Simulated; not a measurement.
## Electronic structure of C2H5F2InO in real space

Input file:

```
crystal:
  periodic: [false, false, false]
  atoms:
    - {symbol: C, position_ang: [1.025988, -0.642404, 0.173663]}
    - {symbol: C, position_ang: [0.899894, -1.289591, 1.538799]}
    - {symbol: F, position_ang: [-2.568955, -2.527595, 1.616779]}
    - {symbol: F, position_ang: [-2.147395, 0.583399, 2.246664]}
    - {symbol: In, position_ang: [-1.246066, -1.089446, 1.755161]}
    - {symbol: O, position_ang: [-0.296014, -0.654531, -0.395265]}
    - {symbol: H, position_ang: [-0.364780, -0.104642, -1.185447]}
    - {symbol: H, position_ang: [1.712490, -1.189239, -0.495184]}
    - {symbol: H, position_ang: [1.381748, 0.397682, 0.263213]}
    - {symbol: H, position_ang: [1.166412, -2.355051, 1.543122]}
    - {symbol: H, position_ang: [1.460047, -0.769921, 2.326252]}
basis:
  gaussian: {orbitals: def2-SVPD}
hamiltonian: {xc: {name: PBE0}}
output: {forces: true, orbitals: {seedname: orbitals}}
```

Run with:

```sh
dft run input.yaml --threads 2 --pin off --max-ram 5220MiB --events-out events.jsonl --progress --plain --runs-dir runs
```

Geometry: PBE0-D4/def2-SVP; core potentials replace the inner electrons of In.

All numbers below come from isolated molecule in a Gaussian basis; Kohn-Sham density functional theory, functional PBE0.

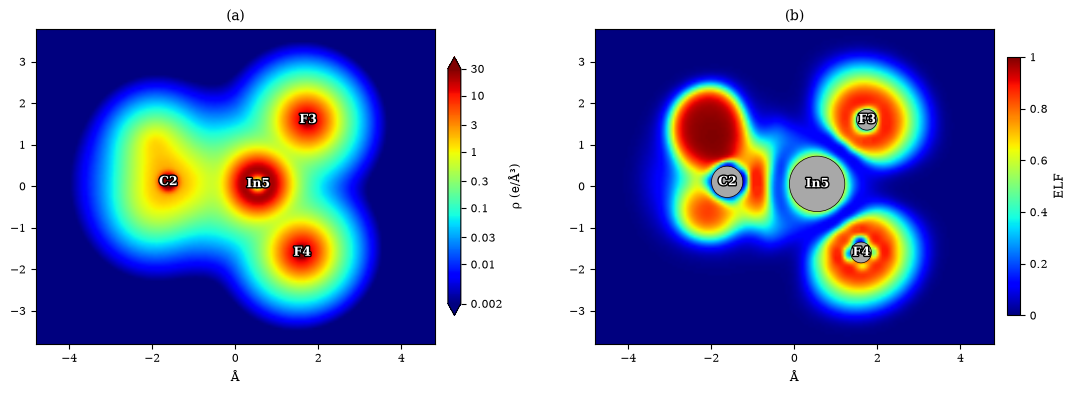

Figure 1. (a) electron density; (b) ELF on the plane of atoms C2, In5 and F4. Grey discs cover the atomic cores in the ELF map.

Q: What do the fields say about this system?

A: Atoms in the plane: C, F and In. In–F (1.96 Å): ρ at the midpoint is about 0.71 e/Å³; the ELF peaks at about 0.80 in the valence shell of F, 0.5 Å from its nucleus, and drops to about 0.10 between the two atoms. C–In (2.17 Å): ρ at the midpoint is about 0.65 e/Å³; the ELF peaks at about 0.90 in the valence shell of C, 0.6 Å from its nucleus, and drops to about 0.20 between the two atoms. The ELF also peaks beside F4 and F3, away from the bonds: lone-pair regions.

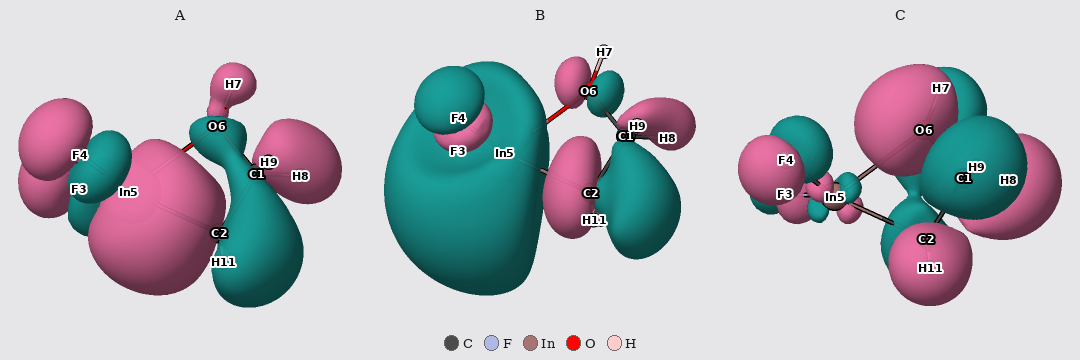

Figure 2. Three frontier orbitals at ±0.05 Å⁻³ᐟ² (teal and pink are the two phases), in no order.

Q: Which picture is the HOMO−1, the HOMO and the LUMO?

A: C is the HOMO−1 (−9.55 eV). It lies mainly on O6 (about 45 %), C1 (about 15 %), H9 (about 10 %) and H8 (about 10 %). A is the HOMO (−8.60 eV). It lies mainly on C2 (about 35 %), In5 (about 20 %), F4 (about 15 %) and F3 (about 10 %). B is the LUMO (−1.33 eV). Its weight (Hirshfeld) is mainly on In5 (about 55 %), C2 (about 15 %), F4 (about 10 %) and F3 (about 10 %).

Q: What is the HOMO–LUMO gap?

A: 7.27 eV between the orbital energies.

Timing: the run behind this (11 atoms in its input) needed 7.8 s of wall time on 2 threads of Arm Neoverse V2. The host was shared, so the time is rough. The program was a development build.
